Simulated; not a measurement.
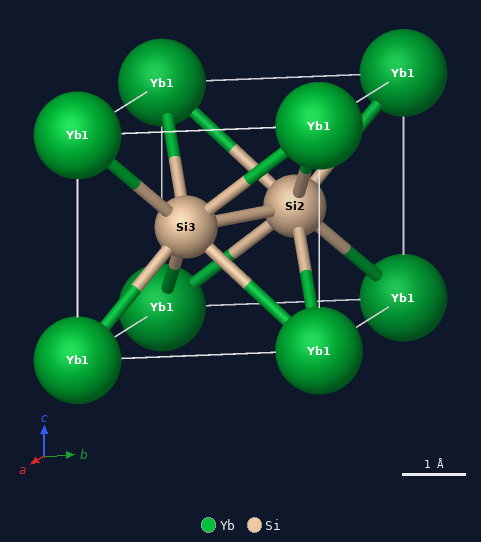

The structure (ball-and-stick view of the cell of the calculation, seen slightly off an axis; atoms are numbered from 1 in the order of the input).

# Run report: YbSi₂, density-of-states calculation

YbSi₂ (P6/mmm, 3 atoms in the cell), computed with DFT PBE+U by linear response, scalar-relativistic, plane waves, PAW, no spin polarisation.

It belongs to a series of runs on one base structure; here: U by linear-response. Figures and captions count atoms from 1; the log counts them from 0 in places.

**The input**
```yaml
crystal:
  lattice:
    - [3.9458968781, 1.0e-10, 0.0]
    - [-1.9729484391, 3.4172469371, 0.0]
    - [0.0, 0.0, 3.7192682528]
  atoms:
    - { symbol: Yb, position: [0.0, 0.0, 0.0] }
    - { symbol: Si, position: [0.3333333333, 0.6666666667, 0.5] }
    - { symbol: Si, position: [0.6666666667, 0.3333333333, 0.5] }
basis:
  ecutwfc: 420
  ecutrho_ratio: 4
kpoints:
  mp_grid: { grid: [8, 8, 8] }
hamiltonian:
  xc: pbe
  hubbard:
    sites: [{ species: Yb, l: f, u_eff: linear-response }]
    lr: { qmesh: [2, 2, 2] }
scf:
  occupations: { method: gaussian, width: 0.05 }
output:
  forces: true
  stress: true
  eigenvalues: true
  populations: true
  hubbard: { sites: [{ species: Yb, l: f }] }
  dos: { projected: true, de: 0.02 }
  write_density: true
  write_potential: true
  elf: true
  volumetric_format: npy
```

Hardware: 4 threads of Arm Neoverse V2, 24 GiB of memory available, shared host.

Run as:
```bash
dft run input.yaml --threads 4 --pin off --max-ram 6144MiB --backend cpu --events-out ev --progress --plain --runs-dir out
```

**What the program printed**
```
Warning: output.stress: scf.convergence.dr2_threshold = 1e-7 eV (the SCF's general default) is looser than the 3e-10 eV advised for a printed stress (1e-10 eV for each atom of the cell: 3). What an SCF threshold leaves in a stress goes as its square root, and in the free energy as the threshold itself, and one threshold admits the most on a small cell: of the crystals measured, under no hybrid functional and no lock of the moments, on runs that ended without the residual-converged pass, on stresses that held no estimate of that error, the worst erred by over 100 MPa in a component at 1e-7 eV an atom and by under 5 at 1e-10. Set scf.convergence.dr2_threshold to 3e-10 eV or tighter. The threshold is an SCF's pass mark: one that does not reach it within its budget of iterations ends unconverged, or closes short of it on a stop that the run arms, and scf.convergence.dr2_threshold's page says what that costs each kind of run
Yb: projections on atomic orbitals take those of the free atom [Kr 4d10] 4f14 5s2 5p6 5d0 6s2, of charge +0.00 (hamiltonian.pseudopotentials.projection_atoms); the dataset's partial waves leave at most 1.5e-4 of an orbital's norm unspanned inside its sphere
Si: projections on atomic orbitals take those of the free atom [Ne] 3s2 3p2, of charge +0.00 (hamiltonian.pseudopotentials.projection_atoms); the dataset's partial waves leave at most 6.1e-8 of an orbital's norm unspanned inside its sphere
Engine: dft, aarch64-unknown-linux-gnu
Pseudopotentials: kind: paw
Pseudopotential: Yb, paw, valence charge 24, recommended cutoff 420 eV (normal), Yb.paw
Pseudopotential: Si, paw, valence charge 4, recommended cutoff 420 eV (normal), Si.paw
Functional definition: PBE
  parameter kappa = 0.804
  parameter beta = 0.06672455060314922
  exchange = pbe_x(kappa = kappa, mu = beta*pi^2/3)
  correlation = pbe_c(beta = beta)
davidson cushion auto → off  (block headroom 4 ≥ Hubbard manifold empty extent 1; pin scf.eigensolver.cushion to override)
LR-U cycle 1: input U_eff = [0.000] eV
Crystal: 3 atoms, lattice volume = 50.151 Å³
Basis set: ecut = 420 eV, 997 PW (Γ), exchange–correlation on 54×54×50 points (8 copies of the dense FFT grid, shifted against one another)
Bands: 20, of which v1, the nominal top of the filled ones, is band 16 counted from 1 (15 counted from 0)
Symmetry: 24 space group operations
Space group: P6/mmm (ITA 191), of the structure as read, at distance tolerance 3.7e-5 Å
k-points: 50 of 512
Non-local potential: Yb, projectors of the file, l = 0: 3, l = 1: 2, l = 2: 2, l = 3: 3
Non-local potential: Si, projectors of the file, l = 0: 2, l = 1: 2, l = 2: 2
PAW form: soft (Blöchl's): semilocal exchange-correlation on the pseudo side does not see the compensation charge
PAW one-centre angular grid: Yb, 590 points (default); XC on 64 Gauss nodes
PAW one-centre angular grid: Si, 110 points (default); XC on 64 Gauss nodes
Initial density: superposition of atomic densities (chi_scale 0.1, normalization cell)
Initial wavefunctions: pseudopotential atomic-orbital guess
Functional: x = pbe(κ = 0.804, μ = 0.2195149727645171), c = pbe(β = 0.06672455060314922)
iter 1 solved again at ethr=7.61e-2 eV; its pass at ethr=1.00e-1 eV (dr2=2.44e1 eV) is discarded
SCF iter   1: F=—  HF=-15069.129257 eV  |F-HF|=—  |Δ(HF+E_count)|=         —  Δρ=2.24e-1  dr2=2.43e1  ethr=7.61e-2  ⟨swp⟩=2.0  Hψ=4970  notcnv=0
preconditioner: auto → Kerker (q_TF=auto, 2.531 Å⁻¹)  [metal: Δε(μ)=0.007 eV  Ē_g=9.076 eV  σ=0.050 eV  W_gap=0.08  n_scr=20 (ndim 8)  ℏωp=28.7 eV  f_vac=0.000  D(μ)=4.54/eV (n_scr^D=70)]
SCF iter   2: F=—  HF=-15083.208161 eV  |F-HF|=—  |Δ(HF+E_count)|=    1.41e1  Δρ=2.20e-1  dr2=1.83e1  ethr=7.59e-2  ⟨swp⟩=4.1  Hψ=2908  notcnv=0
SCF iter   3: F=—  HF=-15072.571831 eV  |F-HF|=—  |Δ(HF+E_count)|=    1.06e1  Δρ=1.58e-1  dr2=9.81e0  ethr=5.73e-2  ⟨swp⟩=3.1  Hψ=2348  notcnv=0
iter 4 solved again at ethr=1.36e-3 eV; its pass at ethr=3.07e-2 eV (dr2=4.36e-1 eV) is discarded
SCF iter   4: F=—  HF=-15067.940513 eV  |F-HF|=—  |Δ(HF+E_count)|=    4.63e0  Δρ=3.08e-2  dr2=4.43e-1  ethr=1.36e-3  ⟨swp⟩=3.3  Hψ=4968  notcnv=0  defer=1
SCF iter   5: F=—  HF=-15068.201962 eV  |F-HF|=—  |Δ(HF+E_count)|=   2.61e-1  Δρ=6.49e-2  dr2=1.85e0  ethr=1.36e-3  ⟨swp⟩=4.2  Hψ=3052  notcnv=0  defer=2  recentre
SCF iter   6: F=—  HF=-15067.920909 eV  |F-HF|=—  |Δ(HF+E_count)|=   2.81e-1  Δρ=2.84e-2  dr2=3.64e-1  ethr=1.36e-3  ⟨swp⟩=3.1  Hψ=2110  notcnv=0  defer=1
SCF iter   7: F=—  HF=-15067.894816 eV  |F-HF|=—  |Δ(HF+E_count)|=   2.61e-2  Δρ=4.96e-3  dr2=1.30e-2  ethr=1.14e-3  ⟨swp⟩=2.9  Hψ=2113  notcnv=0  defer=1
SCF iter   8: F=—  HF=-15067.896837 eV  |F-HF|=—  |Δ(HF+E_count)|=   2.02e-3  Δρ=8.22e-4  dr2=3.45e-4  ethr=4.07e-5  ⟨swp⟩=5.0  Hψ=2814  notcnv=0  defer=2
SCF iter   9: F=—  HF=-15067.896967 eV  |F-HF|=—  |Δ(HF+E_count)|=   1.31e-4  Δρ=1.72e-3  dr2=1.24e-3  ethr=1.08e-6  ⟨swp⟩=4.7  Hψ=3057  notcnv=0  defer=2
SCF iter  10: F=—  HF=-15067.896850 eV  |F-HF|=—  |Δ(HF+E_count)|=   1.17e-4  Δρ=1.50e-4  dr2=1.68e-5  ethr=1.08e-6  ⟨swp⟩=2.2  Hψ=1820  notcnv=0  defer=2
SCF iter  11: F=—  HF=-15067.896866 eV  |F-HF|=—  |Δ(HF+E_count)|=   1.60e-5  Δρ=4.97e-4  dr2=1.21e-4  ethr=5.25e-8  ⟨swp⟩=5.2  Hψ=2932  notcnv=0  defer=1
SCF iter  12: F=—  HF=-15067.896856 eV  |F-HF|=—  |Δ(HF+E_count)|=   1.00e-5  Δρ=1.18e-4  dr2=5.44e-6  ethr=5.25e-8  ⟨swp⟩=4.1  Hψ=2230  notcnv=0
SCF iter  13: F=—  HF=-15067.896856 eV  |F-HF|=—  |Δ(HF+E_count)|=   2.21e-7  Δρ=8.21e-5  dr2=2.66e-6  ethr=1.70e-8  ⟨swp⟩=3.7  Hψ=1977  notcnv=0
SCF iter  14: F=—  HF=-15067.896856 eV  |F-HF|=—  |Δ(HF+E_count)|=   2.11e-7  Δρ=1.40e-5  dr2=7.46e-8  ethr=8.30e-9  ⟨swp⟩=2.6  Hψ=1851  notcnv=0
SCF iter  15: F=—  HF=-15067.896856 eV  |F-HF|=—  |Δ(HF+E_count)|=   1.82e-8  Δρ=2.47e-6  dr2=4.11e-9  ethr=2.33e-10  ⟨swp⟩=4.8  Hψ=2684  notcnv=0
SCF iter  16: F=—  HF=-15067.896856 eV  |F-HF|=—  |Δ(HF+E_count)|=  6.91e-11  Δρ=5.27e-7  dr2=1.89e-10  ethr=1.28e-11  ⟨swp⟩=3.9  Hψ=2416  notcnv=0
SCF iter  17: F=—  HF=-15067.896856 eV  |F-HF|=—  |Δ(HF+E_count)|=  7.64e-11  Δρ=1.71e-6  dr2=1.39e-9  ethr=1.00e-12  ⟨swp⟩=4.1  Hψ=2549  notcnv=0
SCF iter  18: F=—  HF=-15067.896856 eV  |F-HF|=—  |Δ(HF+E_count)|=  1.42e-10  Δρ=1.90e-7  dr2=1.58e-11  ethr=1.00e-12  ⟨swp⟩=2.5  Hψ=1841  notcnv=0
SCF iter  19: F=-15067.896856 eV  HF=-15067.896856 eV  |F-HF|=1.82e-12  |Δ(HF+E_count)|=    0.00e0  Δρ=9.18e-8  dr2=3.02e-12  ethr=1.00e-12  ⟨swp⟩=2.4  Hψ=1825  notcnv=0
SCF 1 converged in 19 iterations: F = -15067.896856 eV  dr2 = 3.02e-12
  greatest PAW one-centre occupation: 0.997 electrons in one spin orbital (limit 2), on the Yb atom at site 0 (counted from 0), in its partial waves of l = 0
LR-U reference ψ shed before the perturbed-orbit SCFs — 0.01 GiB of wavefunction and exchange-operator storage released
NSCF: frozen V_eff on 50 k-points
NSCF: frozen V_eff on 210 k-points
DFPT response loops at q = (0, -0.5, 0) (fractional): preconditioner auto → Kerker (q_TF=auto, 2.531 Å⁻¹) (partly filled bands, converged f_vac=0.000); β = 1.00, the filter's whole step (`scf.mixing.beta` (0.50) is not read by the response loops under this deck's `scf.mixing.preconditioner`; to damp them name `kerker` or `kerker_dos`, under which they read `scf.mixing.beta`, and type it under 1.00, their step now; both keys bind the ground state too); Broyden in place of MSR1
NSCF: frozen V_eff on 210 k-points
DFPT response loops at q = (0, -0.5, -0.5) (fractional): mixed as the last ones told, above
NSCF: frozen V_eff on 50 k-points
DFPT response loops at q = (0, 0, 0) (fractional): mixed as the last ones told, above
NSCF: frozen V_eff on 100 k-points
DFPT response loops at q = (0, 0, -0.5) (fractional): mixed as the last ones told, above
LR-U cycle 1: largest |computed − input| of the U and V asked for = 8.8353 eV
LR-U result after 1 cycle(s), on the 2×2×2 q mesh at shift [0, 0, 0]:
  orbit [0]: n₀ = 13.6437, χ₀ = -0.4554 eV⁻¹, χ = -0.0906 eV⁻¹, U = 8.835 eV (written back: yes)
  q = [0.0000, 0.0000, 0.0000], weight 0.1250: sites [0] shifted on 50 pairs of k-points with 28 bands, 7 passes, the loops' stops and last bands leave some 2.0e-5 eV⁻¹ in χ
  q = [0.0000, 0.0000, -0.5000], weight 0.1250: sites [0] shifted on 50 pairs of k-points with 28 bands, 8 passes, the loops' stops and last bands leave some 1.9e-5 eV⁻¹ in χ
  q = [0.0000, -0.5000, 0.0000], weight 0.3750: sites [0] shifted on 105 pairs of k-points with 28 bands, 7 passes, the loops' stops and last bands leave some 2.1e-5 eV⁻¹ in χ
  q = [0.0000, -0.5000, -0.5000], weight 0.3750: sites [0] shifted on 105 pairs of k-points with 28 bands, 8 passes, the loops' stops and last bands leave some 2.1e-5 eV⁻¹ in χ
iter 1 solved again at ethr=1.01e-3 eV; its pass at ethr=3.10e-3 eV (dr2=3.24e-1 eV) is discarded
SCF iter   1: F=—  HF=-15066.997410 eV  |F-HF|=—  |Δ(HF+E_count)|=         —  Δρ=2.95e-2  dr2=3.22e-1  ethr=1.01e-3  ⟨swp⟩=1.2  Hψ=6866  notcnv=0
preconditioner: auto → Kerker (q_TF=auto, 2.531 Å⁻¹)  [metal: Δε(μ)=0.021 eV  Ē_g=10.668 eV  σ=0.050 eV  W_gap=0.22  n_scr=20 (ndim 8)  ℏωp=28.7 eV  f_vac=0.000  D(μ)=0.97/eV (n_scr^D=8)]
SCF iter   2: F=—  HF=-15067.013687 eV  |F-HF|=—  |Δ(HF+E_count)|=   1.63e-2  Δρ=1.88e-2  dr2=1.22e-1  ethr=1.01e-3  ⟨swp⟩=3.3  Hψ=2083  notcnv=0
SCF iter   3: F=—  HF=-15067.025338 eV  |F-HF|=—  |Δ(HF+E_count)|=   1.17e-2  Δρ=2.05e-2  dr2=1.70e-1  ethr=3.82e-4  ⟨swp⟩=3.4  Hψ=2825  notcnv=0  defer=1
SCF iter   4: F=—  HF=-15066.973249 eV  |F-HF|=—  |Δ(HF+E_count)|=   5.21e-2  Δρ=2.86e-3  dr2=4.02e-3  ethr=3.82e-4  ⟨swp⟩=3.6  Hψ=2520  notcnv=0  defer=1
SCF iter   5: F=—  HF=-15066.973499 eV  |F-HF|=—  |Δ(HF+E_count)|=   2.50e-4  Δρ=2.48e-3  dr2=2.38e-3  ethr=1.26e-5  ⟨swp⟩=2.0  Hψ=1810  notcnv=0  defer=1
SCF iter   6: F=—  HF=-15066.973506 eV  |F-HF|=—  |Δ(HF+E_count)|=   7.30e-6  Δρ=1.50e-3  dr2=9.75e-4  ethr=7.43e-6  ⟨swp⟩=1.7  Hψ=1310  notcnv=0  defer=1
SCF iter   7: F=—  HF=-15066.973367 eV  |F-HF|=—  |Δ(HF+E_count)|=   1.39e-4  Δρ=3.55e-4  dr2=6.62e-5  ethr=3.05e-6  ⟨swp⟩=2.4  Hψ=1647  notcnv=0  defer=1
SCF iter   8: F=—  HF=-15066.973340 eV  |F-HF|=—  |Δ(HF+E_count)|=   2.63e-5  Δρ=4.80e-5  dr2=1.08e-6  ethr=2.07e-7  ⟨swp⟩=2.6  Hψ=1949  notcnv=0  defer=1
SCF iter   9: F=—  HF=-15066.973340 eV  |F-HF|=—  |Δ(HF+E_count)|=   1.66e-7  Δρ=1.81e-5  dr2=1.20e-7  ethr=3.37e-9  ⟨swp⟩=2.2  Hψ=1849  notcnv=0  defer=1
SCF iter  10: F=-15066.973340 eV  HF=-15066.973340 eV  |F-HF|=6.56e-9  |Δ(HF+E_count)|=   3.79e-8  Δρ=2.26e-6  dr2=2.54e-9  ethr=3.13e-10  ⟨swp⟩=11.7  Hψ=8971  notcnv=0
SCF 2 converged in 10 iterations: F = -15066.973340 eV  dr2 = 2.54e-9
  greatest PAW one-centre occupation: 0.996 electrons in one spin orbital (limit 2), on the Yb atom at site 0 (counted from 0), in its partial waves of l = 0
SCF converged after 10 iterations
Free energy (F): -15066.973340 eV
Harris-Foulkes:  -15066.973340 eV  (|F-HF|=6.56e-9)
Internal energy: -15066.972165 eV  (E = F + TS)
E sigma→0 (E₀):  -15066.972753 eV
Entropy (-TS):   -0.001175 eV (-0.392 meV/atom)
Fermi energy:    13.756981 eV
--- Per-component energies (eV) ---
  E_band       = 113.342397
  E_kinetic    = 449.397273
  E_local      = -6344.994810  (includes V_loc(G=0)·N_el)
  E_nonlocal   = 604.751629
  E_hartree    = 2831.342672
  E_xc         = -279.555391
  E_vxc        = -304.867343  (∫ρ·V_xc dr)
  E_hubbard    = 0.494345  (on-site DFT+U / exact-exchange correction)
  E_vhub       = -60.359561  (the Hubbard potential's part of the band-sum identity)
  E_paw        = -8382.436099  (= ΣΔE_a)
  E_vpaw       = 106.728153  (= ΣTr[D̂ρ^β])
  E_aug_tail   = 0.000015  (compensation charges beyond the density's cutoff)
  E_ewald      = -3945.971798
  E_smearing   = -0.001175  (= −TS)
  E_closure    = 0.000000  (closes the sum)
  Σ components = -15066.973340   (vs F -15066.973340, Δ=0.00e0)
--- Forces (eV/Å), atoms counted from 1 ---
  atom   1  Yb     0.00000000     0.00000000     0.00000000
  atom   2  Si     0.00000000     0.00000000     0.00000000
  atom   3  Si    -0.00000000    -0.00000000     0.00000000
  max |Σ_I F_I| component: 5.55e-17 eV/Å
--- Stress (GPa, compression-positive) ---
       12.177208       0.000000       0.000000
        0.000000      12.177208       0.000000
        0.000000       0.000000      13.749386
  P = ⅓ Tr σ = 12.7013 GPa (127.013 kbar)
--- Band table (eV; the first three rows and the last of 50) ---
  k-point 0: bands = ["-36.0270", "-8.6404", "-8.5373", "-8.5373", "1.0922", "10.3301", "10.3301", "10.5589", "10.5898", "10.7361", "10.7361", "10.8946", "10.8946", "10.9798", "12.6356", "13.1396", "13.6118", "15.4117", "15.4117", "18.6756"]
  k-point 1: bands = ["-36.0260", "-8.6907", "-8.5326", "-8.5326", "1.2689", "10.3126", "10.3126", "10.3335", "10.5931", "10.7574", "10.7574", "10.9800", "11.0279", "11.0279", "11.4104", "13.6999", "14.5415", "14.8653", "14.8653", "18.9386"]
  k-point 2: bands = ["-36.0235", "-8.8087", "-8.5212", "-8.5212", "1.7373", "9.1638", "10.2862", "10.2862", "10.6727", "10.8168", "10.8168", "10.9267", "10.9806", "11.3771", "11.3771", "13.9659", "13.9802", "13.9802", "16.2343", "17.3460"]
  k-point 49: bands = ["-36.0141", "-8.8685", "-8.6716", "-8.6163", "4.2601", "5.1693", "8.9271", "10.7607", "10.8170", "10.8418", "10.8768", "10.9306", "10.9426", "10.9515", "11.0780", "11.1184", "15.7112", "16.4034", "18.5690", "18.9021"]
Occupation matrices written to [file]
--- Löwdin populations: 3 sites ---
  site symbol       q [e]
     0     Yb     24.4335
     1     Si      3.7234
     2     Si      3.7234
  spilling = 0.003737 (of n_electrons = 32.000000)
--- Occupation matrices: 1 shell (run DFT+U table (all-electron-ortho-atomic); ε = 1.58e-4) ---
  Yb0 f_4F: site group D6h (6/mmm)
  Yb0 f_4F -      Tr n = 6.9435  λ = 0.986 0.986 0.993 0.993 0.994 0.994 0.996  [2× z(x2-y2) 0.50 E2u(1.00) | y(3x2-y2) 1.00 B2u(1.00) | z3 1.00 A2u(1.00) | 2× xz2 0.50 E1u(1.00) | x(x2-3y2) 1.00 B1u(1.00)]
  Tr n, λ and their labels are of the run-group-symmetrised matrices; stabiliser: 48 of 48 elements of G0×{1,Θ} (closed), max defect 5.8e-15 at τ = 3.4e-5
```

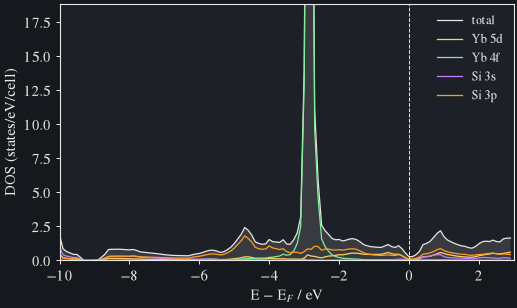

Density of states (projected on Löwdin-orthogonalised atomic shells), with energies from the Fermi level. There are states at the Fermi level: a metal at this level of theory.

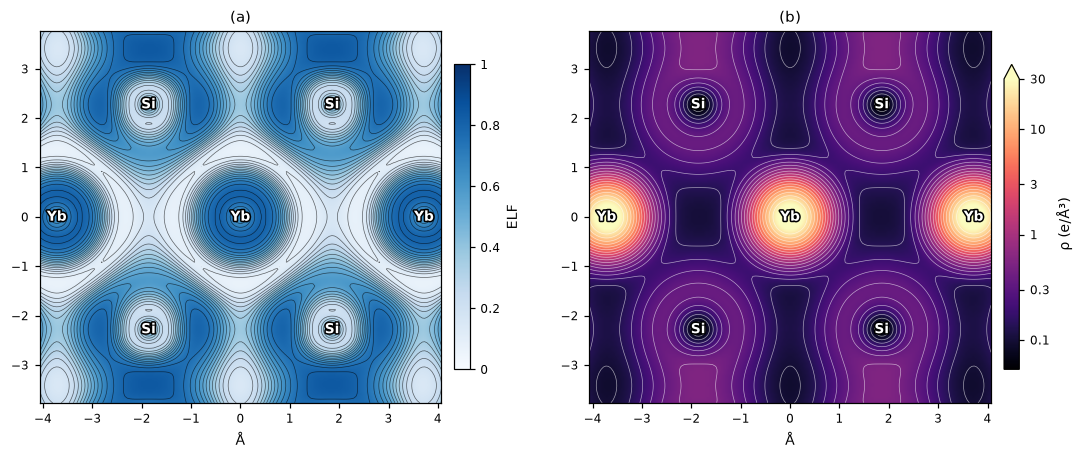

(a) electron localisation function; (b) valence pseudo-density on the (110) plane of the conventional cell. The section cuts through Yb and Si sites. Yb–Si (2.94 Å): ρ is about 0.2 e/Å³ halfway; the ELF peaks at about 0.65 in the valence shell of Si, 1.0 Å from its nucleus, and drops to about 0.10 between the two atoms (no shared pair; the contact is polar). Away from the nuclei the density in this plane falls to 0.09 e/Å³ at its lowest. The strong features right at Yb lie inside the PAW spheres (semicore, d or f shells) and say nothing about bonding. The fields are those of the smooth PAW valence density.

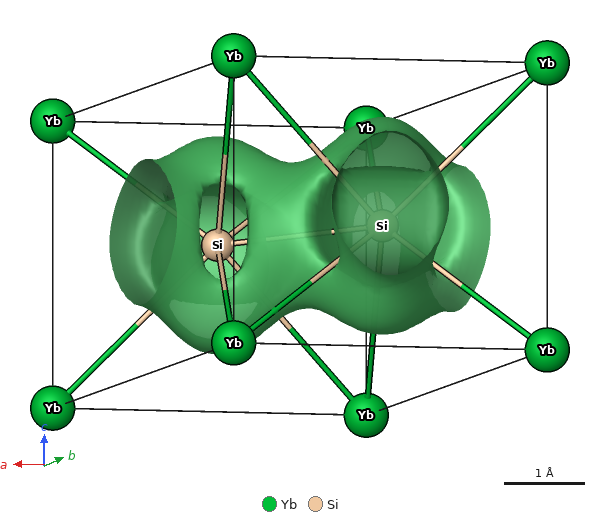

Isosurface of the ELF at 0.65 (green), seen at an oblique angle. Core shells and regions of very low density are left out. Sticks mark near contacts. The outline is the cell set on symmetry axes. The ELF exceeds this value in sheets that run through the cell in two directions, counted in one cell of 3 atoms.  Values along the shortest contacts: Yb–Si (2.94 Å): the ELF peaks at about 0.65 in the valence shell of Si, 1.0 Å from its nucleus, and drops to about 0.10 between the two atoms; no shared pair; the contact is polar.

**Key numbers**

- outcome: converged
- space group (tolerance 0.01 Å): P6/mmm (191)
- electrons treated: 32
- free energy: −15066.9733 eV
- Fermi energy: 13.757 eV
- gap on the k-point mesh: none (metallic)
- pressure: 12.70 GPa
- largest force (length of the vector): under 0.001 eV/Å
- wall time: 23 s (CPU time 85 s)
- peak memory: 0.56 GiB

**Notes**

The program warns: the SCF threshold is looser than advised for the printed stress. DFT+U on an f shell has many self-consistent states, and spin–orbit coupling is left out here. The cell is under a pressure of 12.7 GPa at this level, so it is not at its equilibrium volume.
